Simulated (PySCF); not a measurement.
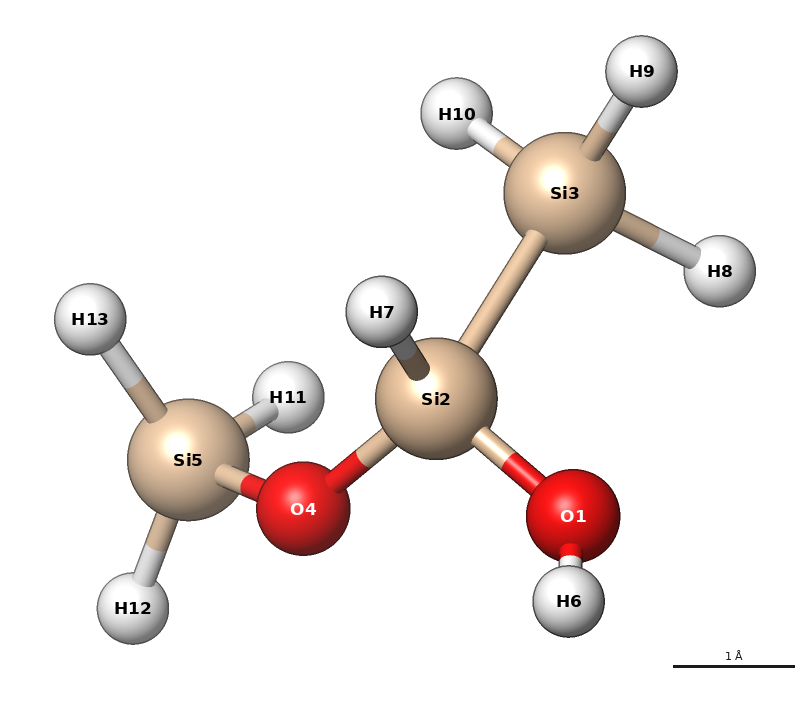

The view is orthographic, and the bar gives the scale. Geometry: a frame of a GFN2-xTB molecular-dynamics simulation, not a minimum.

Give an XYZ file in the frame of the picture: x to the right, y up, z towards the viewer, origin at the mean of the atomic positions.

```xyz
13
H8O2Si3
O    1.34  -1.24   1.50
Si   0.21  -0.26   0.98
Si   1.27   1.44  -0.14
O   -0.89  -1.17   0.15
Si  -1.85  -0.77  -1.08
H    1.30  -1.94   2.09
H   -0.24   0.46   2.24
H    2.55   0.79  -0.99
H    1.91   2.45   0.75
H    0.38   2.10  -1.15
H   -1.02  -0.25  -2.14
H   -2.30  -2.00  -1.79
H   -2.66   0.39  -0.41
```

Cost: the PBE0/pcSseg-1 NMR shielding run behind this (13 atoms in its input) needed 32 s (wall time) on one thread (processor not recorded).
